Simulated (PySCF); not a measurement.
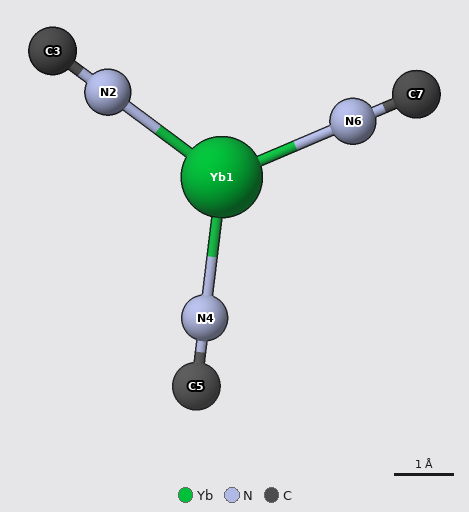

This is the input geometry for a relaxation of YbC3N3 (charge −1). A ball-and-stick model, seen face on.

Method: RKS PBE0, Yb lcecp-0-SVP with ECP60, N def2-SVP, C def2-SVP; non-relativistic Hamiltonian with scalar-relativistic core potentials; density fitting in PySCF 2.14.0.

The input:
```
mol = gto.M(atom='''
Yb    -0.00000    -0.00000    -0.00000
N      2.43425     0.00002    -0.00000
C      3.61430     0.00003    -0.00000
N     -1.21714     2.10811    -0.00000
C     -1.80717     3.13006    -0.00000
N     -1.21711    -2.10813     0.00000
C     -1.80713    -3.13009     0.00000''',
    basis={'Yb': 'lcecp-0-SVP', 'N': 'def2-SVP', 'C': 'def2-SVP'},
    ecp={'Yb': 'lcecp-0-SVP'},
    charge=-1, spin=0)
mf = dft.RKS(mol, xc='PBE0')
mf.grids.atom_grid = (50, 194)  # f atoms: at least (60, 302), unpruned
mf = mf.density_fit()  # Yb AutoAux, N def2-universal-JKFIT, C def2-universal-JKFIT
mf.conv_tol = 1e-08; mf.max_cycle = 55
mf.kernel(dm0)
# quasi-Newton relaxation in Cartesian coordinates to a largest gradient under 0.00045 Eh/bohr, steps kept in the point group
```

Launched with:
```bash
OMP_NUM_THREADS=2 python run.py
```

Question: Where does the relaxation end?

Answer: The largest moves after the best rigid fit, 0.049 Å, are those of N2, C3, N4, C5, N6 and C7. By element the largest moves are C 0.049 Å, N 0.048 Å. Yb stays in place. Some distances before and after: Yb1–N2 2.434 → 2.386 Å. The energy falls by 0.66 kcal/mol in 4 geometry steps. Largest force component: 0.32 eV/Å at the start, 0.007 eV/Å at the end.

The structure at the end:

```xyz
7

Yb    0.0000    0.0000    0.0000
N     2.3860    0.0000    0.0000
C     3.5656    0.0000    0.0000
N    -1.1930    2.0663    0.0000
C    -1.7828    3.0879    0.0000
N    -1.1930   -2.0663    0.0000
C    -1.7828   -3.0879    0.0000
```

Limits of the set-up: the basis has no diffuse functions, which an anion needs.

Timing: the PySCF run behind this (7 atoms in its input) needed 34 s of wall time on 2 threads of Intel Xeon Platinum 8488C (Sapphire Rapids). The host was shared with other jobs, which can slow a run.
